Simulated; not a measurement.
**Molecular dynamics of GeH2Cl2 (part 1 of 3)**

The run: molecular dynamics of GeH2Cl2. Method and program: RKS PBE/def2-SVP.

One setting was made poor on purpose. It belongs to a series of runs on one base structure; here: dynamics from the start. Figures and captions count atoms from 1; the log counts them from 0 in places.

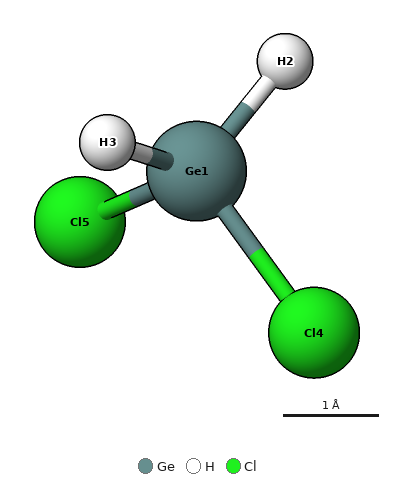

Fig. 1: The structure as given in the input (ball-and-stick view, seen at a tilt; atoms are numbered from 1 in the order of the input). Sticks mark near contacts. Bond lengths as drawn: Cl–Ge 2.17 Å and Ge–H 1.54 Å.

Input file:
```yaml
crystal:
  periodic: [false, false, false]
  atoms:
    - { symbol: Ge, position_ang: [0.017396, 0.0, 0.012401] }
    - { symbol: H, position_ang: [-0.065165, 0.0, 1.554832] }
    - { symbol: H, position_ang: [1.44421, 0.0, -0.579305] }
    - { symbol: Cl, position_ang: [-1.01302, 1.76463, -0.716364] }
    - { symbol: Cl, position_ang: [-1.01302, -1.76463, -0.716364] }
basis:
  gaussian: { orbitals: def2-SVP }
hamiltonian:
  xc: pbe
md:
  timestep: 0.25
  n_steps: 300
  ensemble: nvt_langevin
  temperature: 500.0
  initial_velocities: maxwell_boltzmann
  seed: 991533
  friction: 1.0
```

Launched with:
```bash
dft run input.yaml --threads 1 --pin off --max-ram 2048MiB --backend cpu --events-out ev --progress --plain --runs-dir out
```

Output:
```
Engine: dft, aarch64-unknown-linux-gnu
Functional definition: PBE
  parameter kappa = 0.804
  parameter beta = 0.06672455060314922
  exchange = pbe_x(kappa = kappa, mu = beta*pi^2/3)
  correlation = pbe_c(beta = beta)
857 factors; their error is unknown
mean field evaluation 1: about -81563.4298 eV, gradient 2.4e1 eV
mean field evaluation 2: about -81562.8778 eV, gradient 3.2e1 eV
mean field evaluation 4: about -81564.3046 eV, gradient 1.1e0 eV
mean field evaluation 8: about -81564.2555 eV, gradient 4.7e-2 eV
mean field -81564.25552022 eV, -2997.4311041301 hartree, gradient 3.6e-5 eV, S^2 0.000000; 0 other end points of the search recorded, 0 dependent functions left out
the calculation of the forces begins
reference -81564.25554843 eV, -2997.4311051667 hartree; 34, 34 occupied and 44, 44 virtual orbitals, 857 factors
md step     0: t =     0.00 fs  T =   400.0 K  F+E_penalty+E_count = -81564.25552022 eV  E_kin = 0.258520 eV  (24 SCF iters)
these checks for a lower state are left out or cut short: starts, cluster_reference, orbital_swaps, neighbouring_geometries, increment
857 factors; their error is unknown
mean field evaluation 16: about -81564.3072 eV, gradient 2.2e-1 eV
mean field -81564.25531473 eV, -2997.4310965785 hartree, gradient 1.1e-5 eV, S^2 0.000000; 0 other end points of the search recorded, 0 dependent functions left out
the calculation of the forces begins
reference -81564.25534295 eV, -2997.4310976154 hartree; 34, 34 occupied and 44, 44 virtual orbitals, 857 factors
md step     1: t =     0.25 fs  T =   155.0 K  F+E_penalty+E_count = -81564.25531473 eV  E_kin = 0.100167 eV  (21 SCF iters)
[... from here on the SCF iterations and repeated set-up lines of each step are left out, up to the last step ...]
md step     2: t =     0.50 fs  T =   241.2 K  F+E_penalty+E_count = -81564.25477795 eV  E_kin = 0.155917 eV  (21 SCF iters)
md step     3: t =     0.75 fs  T =   525.5 K  F+E_penalty+E_count = -81564.25327121 eV  E_kin = 0.339633 eV  (24 SCF iters)
md step     4: t =     1.00 fs  T =   770.1 K  F+E_penalty+E_count = -81564.25024507 eV  E_kin = 0.497719 eV  (24 SCF iters)
md step     5: t =     1.25 fs  T =   711.8 K  F+E_penalty+E_count = -81564.24462034 eV  E_kin = 0.460012 eV  (24 SCF iters)
md step     6: t =     1.50 fs  T =   622.3 K  F+E_penalty+E_count = -81564.23715801 eV  E_kin = 0.402208 eV  (24 SCF iters)
md step     7: t =     1.75 fs  T =   508.4 K  F+E_penalty+E_count = -81564.23057020 eV  E_kin = 0.328579 eV  (24 SCF iters)
md step     8: t =     2.00 fs  T =   582.7 K  F+E_penalty+E_count = -81564.22617642 eV  E_kin = 0.376618 eV  (24 SCF iters)
md step     9: t =     2.25 fs  T =   490.8 K  F+E_penalty+E_count = -81564.22552676 eV  E_kin = 0.317175 eV  (21 SCF iters)
md step    10: t =     2.50 fs  T =   485.5 K  F+E_penalty+E_count = -81564.22545963 eV  E_kin = 0.313780 eV  (24 SCF iters)
md step    11: t =     2.75 fs  T =   644.2 K  F+E_penalty+E_count = -81564.22113559 eV  E_kin = 0.416353 eV  (24 SCF iters)
md step    12: t =     3.00 fs  T =   751.6 K  F+E_penalty+E_count = -81564.21398291 eV  E_kin = 0.485761 eV  (24 SCF iters)
md step    13: t =     3.25 fs  T =   663.3 K  F+E_penalty+E_count = -81564.20715758 eV  E_kin = 0.428701 eV  (24 SCF iters)
md step    14: t =     3.50 fs  T =   803.9 K  F+E_penalty+E_count = -81564.20476593 eV  E_kin = 0.519568 eV  (24 SCF iters)
md step    15: t =     3.75 fs  T =   639.0 K  F+E_penalty+E_count = -81564.20425381 eV  E_kin = 0.412988 eV  (24 SCF iters)
md step    16: t =     4.00 fs  T =   650.4 K  F+E_penalty+E_count = -81564.20143039 eV  E_kin = 0.420385 eV  (24 SCF iters)
md step    17: t =     4.25 fs  T =   742.7 K  F+E_penalty+E_count = -81564.20221832 eV  E_kin = 0.480033 eV  (24 SCF iters)
md step    18: t =     4.50 fs  T =   564.1 K  F+E_penalty+E_count = -81564.20686796 eV  E_kin = 0.364565 eV  (24 SCF iters)
md step    19: t =     4.75 fs  T =   608.8 K  F+E_penalty+E_count = -81564.20910514 eV  E_kin = 0.393495 eV  (24 SCF iters)
md step    20: t =     5.00 fs  T =   356.4 K  F+E_penalty+E_count = -81564.21029153 eV  E_kin = 0.230354 eV  (24 SCF iters)
md step    21: t =     5.25 fs  T =   432.6 K  F+E_penalty+E_count = -81564.21375563 eV  E_kin = 0.279611 eV  (24 SCF iters)
md step    22: t =     5.50 fs  T =   676.8 K  F+E_penalty+E_count = -81564.21931470 eV  E_kin = 0.437432 eV  (23 SCF iters)
md step    23: t =     5.75 fs  T =   462.8 K  F+E_penalty+E_count = -81564.21988953 eV  E_kin = 0.299127 eV  (24 SCF iters)
md step    24: t =     6.00 fs  T =   459.1 K  F+E_penalty+E_count = -81564.21414859 eV  E_kin = 0.296710 eV  (24 SCF iters)
md step    25: t =     6.25 fs  T =   484.7 K  F+E_penalty+E_count = -81564.20634518 eV  E_kin = 0.313292 eV  (24 SCF iters)
md step    26: t =     6.50 fs  T =   562.9 K  F+E_penalty+E_count = -81564.20019422 eV  E_kin = 0.363793 eV  (24 SCF iters)
md step    27: t =     6.75 fs  T =   456.9 K  F+E_penalty+E_count = -81564.19710589 eV  E_kin = 0.295304 eV  (24 SCF iters)
md step    28: t =     7.00 fs  T =   377.5 K  F+E_penalty+E_count = -81564.19537551 eV  E_kin = 0.243976 eV  (21 SCF iters)
md step    29: t =     7.25 fs  T =   479.0 K  F+E_penalty+E_count = -81564.19461795 eV  E_kin = 0.309587 eV  (18 SCF iters)
md step    30: t =     7.50 fs  T =   661.6 K  F+E_penalty+E_count = -81564.19263020 eV  E_kin = 0.427623 eV  (23 SCF iters)
md step    31: t =     7.75 fs  T =   339.7 K  F+E_penalty+E_count = -81564.19024068 eV  E_kin = 0.219554 eV  (20 SCF iters)
md step    32: t =     8.00 fs  T =   356.2 K  F+E_penalty+E_count = -81564.18733619 eV  E_kin = 0.230214 eV  (21 SCF iters)
md step    33: t =     8.25 fs  T =   435.0 K  F+E_penalty+E_count = -81564.18497489 eV  E_kin = 0.281125 eV  (21 SCF iters)
md step    34: t =     8.50 fs  T =   236.0 K  F+E_penalty+E_count = -81564.18556051 eV  E_kin = 0.152551 eV  (24 SCF iters)
md step    35: t =     8.75 fs  T =   410.7 K  F+E_penalty+E_count = -81564.18466789 eV  E_kin = 0.265441 eV  (24 SCF iters)
md step    36: t =     9.00 fs  T =   313.7 K  F+E_penalty+E_count = -81564.17969544 eV  E_kin = 0.202721 eV  (24 SCF iters)
md step    37: t =     9.25 fs  T =   482.5 K  F+E_penalty+E_count = -81564.17351979 eV  E_kin = 0.311852 eV  (24 SCF iters)
md step    38: t =     9.50 fs  T =   470.8 K  F+E_penalty+E_count = -81564.16412052 eV  E_kin = 0.304285 eV  (24 SCF iters)
md step    39: t =     9.75 fs  T =   774.2 K  F+E_penalty+E_count = -81564.15176686 eV  E_kin = 0.500377 eV  (24 SCF iters)
md step    40: t =    10.00 fs  T =   708.9 K  F+E_penalty+E_count = -81564.14417487 eV  E_kin = 0.458173 eV  (24 SCF iters)
md step    41: t =    10.25 fs  T =   627.1 K  F+E_penalty+E_count = -81564.14601274 eV  E_kin = 0.405270 eV  (24 SCF iters)
md step    42: t =    10.50 fs  T =   679.4 K  F+E_penalty+E_count = -81564.15208192 eV  E_kin = 0.439072 eV  (24 SCF iters)
md step    43: t =    10.75 fs  T =   952.5 K  F+E_penalty+E_count = -81564.15785826 eV  E_kin = 0.615621 eV  (24 SCF iters)
md step    44: t =    11.00 fs  T =   842.8 K  F+E_penalty+E_count = -81564.16312555 eV  E_kin = 0.544699 eV  (24 SCF iters)
md step    45: t =    11.25 fs  T =   895.1 K  F+E_penalty+E_count = -81564.16465576 eV  E_kin = 0.578479 eV  (24 SCF iters)
md step    46: t =    11.50 fs  T =   572.8 K  F+E_penalty+E_count = -81564.16449429 eV  E_kin = 0.370176 eV  (24 SCF iters)
md step    47: t =    11.75 fs  T =   441.9 K  F+E_penalty+E_count = -81564.16629724 eV  E_kin = 0.285586 eV  (24 SCF iters)
md step    48: t =    12.00 fs  T =   558.3 K  F+E_penalty+E_count = -81564.17004318 eV  E_kin = 0.360853 eV  (24 SCF iters)
md step    49: t =    12.25 fs  T =   680.5 K  F+E_penalty+E_count = -81564.17552235 eV  E_kin = 0.439829 eV  (24 SCF iters)
md step    50: t =    12.50 fs  T =   899.3 K  F+E_penalty+E_count = -81564.18178158 eV  E_kin = 0.581238 eV  (24 SCF iters)
md step    51: t =    12.75 fs  T =   781.3 K  F+E_penalty+E_count = -81564.18815771 eV  E_kin = 0.504952 eV  (24 SCF iters)
md step    52: t =    13.00 fs  T =   529.3 K  F+E_penalty+E_count = -81564.19229653 eV  E_kin = 0.342067 eV  (24 SCF iters)
md step    53: t =    13.25 fs  T =   480.6 K  F+E_penalty+E_count = -81564.19423494 eV  E_kin = 0.310627 eV  (24 SCF iters)
md step    54: t =    13.50 fs  T =   350.7 K  F+E_penalty+E_count = -81564.19458467 eV  E_kin = 0.226673 eV  (18 SCF iters)
md step    55: t =    13.75 fs  T =   462.1 K  F+E_penalty+E_count = -81564.19289551 eV  E_kin = 0.298648 eV  (24 SCF iters)
md step    56: t =    14.00 fs  T =   296.9 K  F+E_penalty+E_count = -81564.19160640 eV  E_kin = 0.191866 eV  (24 SCF iters)
md step    57: t =    14.25 fs  T =   473.1 K  F+E_penalty+E_count = -81564.19132705 eV  E_kin = 0.305738 eV  (24 SCF iters)
md step    58: t =    14.50 fs  T =   377.5 K  F+E_penalty+E_count = -81564.19023134 eV  E_kin = 0.243993 eV  (24 SCF iters)
md step    59: t =    14.75 fs  T =   481.3 K  F+E_penalty+E_count = -81564.18905120 eV  E_kin = 0.311052 eV  (24 SCF iters)
md step    60: t =    15.00 fs  T =   672.3 K  F+E_penalty+E_count = -81564.19020508 eV  E_kin = 0.434488 eV  (24 SCF iters)
md step    61: t =    15.25 fs  T =   459.7 K  F+E_penalty+E_count = -81564.19173353 eV  E_kin = 0.297077 eV  (18 SCF iters)
md step    62: t =    15.50 fs  T =   273.6 K  F+E_penalty+E_count = -81564.19004846 eV  E_kin = 0.176851 eV  (24 SCF iters)
md step    63: t =    15.75 fs  T =   300.0 K  F+E_penalty+E_count = -81564.18682457 eV  E_kin = 0.193905 eV  (24 SCF iters)
md step    64: t =    16.00 fs  T =   324.5 K  F+E_penalty+E_count = -81564.18511362 eV  E_kin = 0.209701 eV  (24 SCF iters)
md step    65: t =    16.25 fs  T =   336.1 K  F+E_penalty+E_count = -81564.18645216 eV  E_kin = 0.217214 eV  (21 SCF iters)
md step    66: t =    16.50 fs  T =   549.5 K  F+E_penalty+E_count = -81564.19134271 eV  E_kin = 0.355164 eV  (24 SCF iters)
md step    67: t =    16.75 fs  T =   567.4 K  F+E_penalty+E_count = -81564.19736808 eV  E_kin = 0.366720 eV  (24 SCF iters)
md step    68: t =    17.00 fs  T =   433.1 K  F+E_penalty+E_count = -81564.20082283 eV  E_kin = 0.279925 eV  (24 SCF iters)
md step    69: t =    17.25 fs  T =   469.0 K  F+E_penalty+E_count = -81564.20114804 eV  E_kin = 0.303138 eV  (24 SCF iters)
md step    70: t =    17.50 fs  T =   351.6 K  F+E_penalty+E_count = -81564.19993378 eV  E_kin = 0.227248 eV  (24 SCF iters)
md step    71: t =    17.75 fs  T =   242.9 K  F+E_penalty+E_count = -81564.19792839 eV  E_kin = 0.156980 eV  (18 SCF iters)
md step    72: t =    18.00 fs  T =   399.0 K  F+E_penalty+E_count = -81564.19460711 eV  E_kin = 0.257843 eV  (18 SCF iters)
md step    73: t =    18.25 fs  T =   501.7 K  F+E_penalty+E_count = -81564.19311588 eV  E_kin = 0.324246 eV  (18 SCF iters)
md step    74: t =    18.50 fs  T =   445.5 K  F+E_penalty+E_count = -81564.19207604 eV  E_kin = 0.287932 eV  (24 SCF iters)
md step    75: t =    18.75 fs  T =   350.2 K  F+E_penalty+E_count = -81564.18865509 eV  E_kin = 0.226358 eV  (24 SCF iters)
md step    76: t =    19.00 fs  T =   187.0 K  F+E_penalty+E_count = -81564.18658122 eV  E_kin = 0.120845 eV  (18 SCF iters)
md step    77: t =    19.25 fs  T =   113.0 K  F+E_penalty+E_count = -81564.18663870 eV  E_kin = 0.073007 eV  (18 SCF iters)
md step    78: t =    19.50 fs  T =   227.2 K  F+E_penalty+E_count = -81564.18768142 eV  E_kin = 0.146819 eV  (18 SCF iters)
md step    79: t =    19.75 fs  T =   497.6 K  F+E_penalty+E_count = -81564.19153039 eV  E_kin = 0.321602 eV  (19 SCF iters)
md step    80: t =    20.00 fs  T =   479.7 K  F+E_penalty+E_count = -81564.19679521 eV  E_kin = 0.310060 eV  (21 SCF iters)
md step    81: t =    20.25 fs  T =   497.7 K  F+E_penalty+E_count = -81564.19956381 eV  E_kin = 0.321668 eV  (18 SCF iters)
md step    82: t =    20.50 fs  T =   384.9 K  F+E_penalty+E_count = -81564.20146733 eV  E_kin = 0.248792 eV  (21 SCF iters)
md step    83: t =    20.75 fs  T =   517.6 K  F+E_penalty+E_count = -81564.20326988 eV  E_kin = 0.334522 eV  (23 SCF iters)
md step    84: t =    21.00 fs  T =   306.8 K  F+E_penalty+E_count = -81564.20513054 eV  E_kin = 0.198288 eV  (24 SCF iters)
md step    85: t =    21.25 fs  T =   647.4 K  F+E_penalty+E_count = -81564.20581365 eV  E_kin = 0.418404 eV  (24 SCF iters)
md step    86: t =    21.50 fs  T =   565.0 K  F+E_penalty+E_count = -81564.20423202 eV  E_kin = 0.365157 eV  (24 SCF iters)
md step    87: t =    21.75 fs  T =   298.9 K  F+E_penalty+E_count = -81564.20230579 eV  E_kin = 0.193199 eV  (24 SCF iters)
md step    88: t =    22.00 fs  T =   539.5 K  F+E_penalty+E_count = -81564.19973459 eV  E_kin = 0.348683 eV  (24 SCF iters)
md step    89: t =    22.25 fs  T =   482.2 K  F+E_penalty+E_count = -81564.19273313 eV  E_kin = 0.311664 eV  (23 SCF iters)
md step    90: t =    22.50 fs  T =   441.3 K  F+E_penalty+E_count = -81564.18311067 eV  E_kin = 0.285214 eV  (24 SCF iters)
md step    91: t =    22.75 fs  T =   430.5 K  F+E_penalty+E_count = -81564.17825970 eV  E_kin = 0.278229 eV  (24 SCF iters)
md step    92: t =    23.00 fs  T =   514.1 K  F+E_penalty+E_count = -81564.17660533 eV  E_kin = 0.332294 eV  (24 SCF iters)
md step    93: t =    23.25 fs  T =   325.4 K  F+E_penalty+E_count = -81564.17616726 eV  E_kin = 0.210317 eV  (21 SCF iters)
md step    94: t =    23.50 fs  T =   207.7 K  F+E_penalty+E_count = -81564.17874961 eV  E_kin = 0.134211 eV  (21 SCF iters)
md step    95: t =    23.75 fs  T =   313.9 K  F+E_penalty+E_count = -81564.18399030 eV  E_kin = 0.202905 eV  (20 SCF iters)
md step    96: t =    24.00 fs  T =   376.1 K  F+E_penalty+E_count = -81564.18731433 eV  E_kin = 0.243049 eV  (18 SCF iters)
md step    97: t =    24.25 fs  T =   391.5 K  F+E_penalty+E_count = -81564.18703533 eV  E_kin = 0.253012 eV  (18 SCF iters)
md step    98: t =    24.50 fs  T =   290.6 K  F+E_penalty+E_count = -81564.18501361 eV  E_kin = 0.187843 eV  (18 SCF iters)
md step    99: t =    24.75 fs  T =   361.0 K  F+E_penalty+E_count = -81564.18059644 eV  E_kin = 0.233291 eV  (24 SCF iters)
md step   100: t =    25.00 fs  T =   575.8 K  F+E_penalty+E_count = -81564.17591491 eV  E_kin = 0.372147 eV  (23 SCF iters)
md step   101: t =    25.25 fs  T =   547.6 K  F+E_penalty+E_count = -81564.17475356 eV  E_kin = 0.353926 eV  (22 SCF iters)
md step   102: t =    25.50 fs  T =   507.9 K  F+E_penalty+E_count = -81564.17676653 eV  E_kin = 0.328269 eV  (24 SCF iters)
md step   103: t =    25.75 fs  T =   450.0 K  F+E_penalty+E_count = -81564.17844987 eV  E_kin = 0.290852 eV  (24 SCF iters)
md step   104: t =    26.00 fs  T =   587.0 K  F+E_penalty+E_count = -81564.18061313 eV  E_kin = 0.379393 eV  (24 SCF iters)
md step   105: t =    26.25 fs  T =   563.2 K  F+E_penalty+E_count = -81564.18092389 eV  E_kin = 0.363986 eV  (24 SCF iters)
md step   106: t =    26.50 fs  T =   556.8 K  F+E_penalty+E_count = -81564.18038148 eV  E_kin = 0.359831 eV  (21 SCF iters)
md step   107: t =    26.75 fs  T =   317.7 K  F+E_penalty+E_count = -81564.18007154 eV  E_kin = 0.205313 eV  (24 SCF iters)
md step   108: t =    27.00 fs  T =   518.9 K  F+E_penalty+E_count = -81564.17564407 eV  E_kin = 0.335352 eV  (24 SCF iters)
md step   109: t =    27.25 fs  T =   475.8 K  F+E_penalty+E_count = -81564.16968112 eV  E_kin = 0.307535 eV  (24 SCF iters)
md step   110: t =    27.50 fs  T =   437.1 K  F+E_penalty+E_count = -81564.16595653 eV  E_kin = 0.282522 eV  (24 SCF iters)
md step   111: t =    27.75 fs  T =   619.1 K  F+E_penalty+E_count = -81564.16348447 eV  E_kin = 0.400151 eV  (21 SCF iters)
md step   112: t =    28.00 fs  T =   582.4 K  F+E_penalty+E_count = -81564.16237389 eV  E_kin = 0.376408 eV  (18 SCF iters)
md step   113: t =    28.25 fs  T =   657.1 K  F+E_penalty+E_count = -81564.16238639 eV  E_kin = 0.424681 eV  (21 SCF iters)
md step   114: t =    28.50 fs  T =   588.9 K  F+E_penalty+E_count = -81564.16366934 eV  E_kin = 0.380612 eV  (24 SCF iters)
md step   115: t =    28.75 fs  T =   425.9 K  F+E_penalty+E_count = -81564.16327110 eV  E_kin = 0.275266 eV  (24 SCF iters)
md step   116: t =    29.00 fs  T =   582.3 K  F+E_penalty+E_count = -81564.16071942 eV  E_kin = 0.376338 eV  (24 SCF iters)
md step   117: t =    29.25 fs  T =   381.2 K  F+E_penalty+E_count = -81564.16064812 eV  E_kin = 0.246386 eV  (24 SCF iters)
md step   118: t =    29.50 fs  T =   571.2 K  F+E_penalty+E_count = -81564.16011316 eV  E_kin = 0.369154 eV  (24 SCF iters)
md step   119: t =    29.75 fs  T =   727.4 K  F+E_penalty+E_count = -81564.15548075 eV  E_kin = 0.470130 eV  (24 SCF iters)
md step   120: t =    30.00 fs  T =   321.7 K  F+E_penalty+E_count = -81564.15342909 eV  E_kin = 0.207910 eV  (21 SCF iters)
md step   121: t =    30.25 fs  T =   494.2 K  F+E_penalty+E_count = -81564.15446859 eV  E_kin = 0.319384 eV  (18 SCF iters)
md step   122: t =    30.50 fs  T =   568.5 K  F+E_penalty+E_count = -81564.15611922 eV  E_kin = 0.367431 eV  (18 SCF iters)
md step   123: t =    30.75 fs  T =   423.3 K  F+E_penalty+E_count = -81564.15660506 eV  E_kin = 0.273572 eV  (18 SCF iters)
md step   124: t =    31.00 fs  T =   278.0 K  F+E_penalty+E_count = -81564.15978024 eV  E_kin = 0.179676 eV  (18 SCF iters)
md step   125: t =    31.25 fs  T =   349.0 K  F+E_penalty+E_count = -81564.16790864 eV  E_kin = 0.225580 eV  (24 SCF iters)
md step   126: t =    31.50 fs  T =   425.7 K  F+E_penalty+E_count = -81564.17495338 eV  E_kin = 0.275114 eV  (23 SCF iters)
md step   127: t =    31.75 fs  T =   578.0 K  F+E_penalty+E_count = -81564.17976167 eV  E_kin = 0.373590 eV  (24 SCF iters)
md step   128: t =    32.00 fs  T =   666.6 K  F+E_penalty+E_count = -81564.18288663 eV  E_kin = 0.430851 eV  (24 SCF iters)
```

Cost: the PBE/def2-SVP dynamics run behind this (5 atoms in its input) took 9.6 min of wall time on one thread of Arm Neoverse V1, with a peak memory of 0.13 GiB. The host was shared with other jobs. The program was a development build.
